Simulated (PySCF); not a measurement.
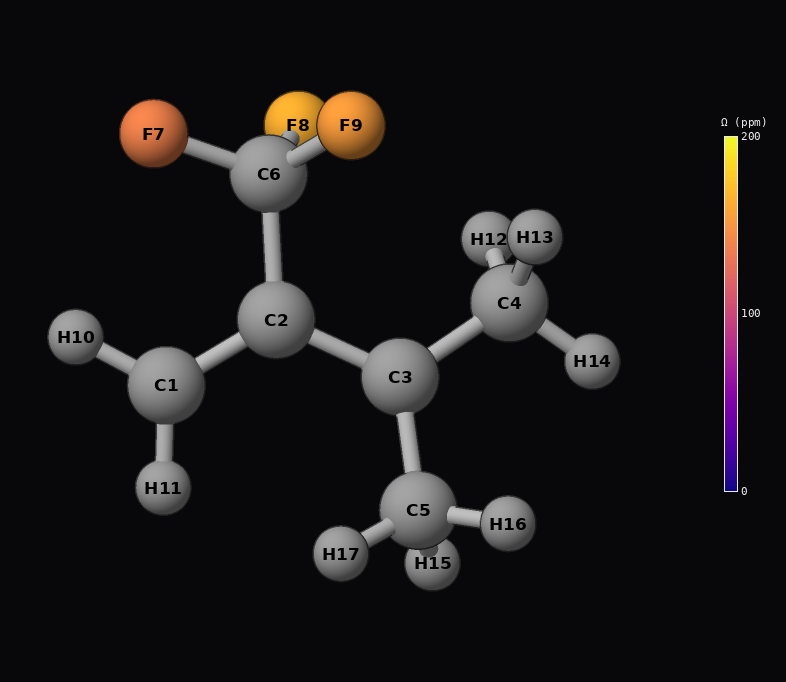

The F atoms are coloured by the span of their shielding tensor. The species has charge +1 and is a spin singlet. Geometry: an end point of a reaction path computed with GFN2-xTB. Level of theory: GIAO PBE0/pcSseg-1 NMR shielding, non-relativistic, gas phase (PySCF 2.14.0). Principal shieldings σ11 ≤ σ22 ≤ σ33, span Ω = σ33 − σ11, skew κ = 3(σiso − σ22)/Ω.

Give the shielding tensors of the F atoms.

```json
{"atom": "F7", "σ11": "191.8", "σ22": "254.1", "σ33": "331.2", "σiso": "259.0", "Ω": "139.4", "κ": "0.11"}
{"atom": "F8", "σ11": "157.7", "σ22": "230.6", "σ33": "323.2", "σiso": "237.2", "Ω": "165.5", "κ": "0.12"}
{"atom": "F9", "σ11": "179.0", "σ22": "240.5", "σ33": "333.6", "σiso": "251.0", "Ω": "154.6", "κ": "0.20"}
```

Shieldings and span in ppm.

Timing: the PBE0/pcSseg-1 NMR shielding run behind this (17 atoms in its input) took 93 s of wall time on one thread (processor not recorded).
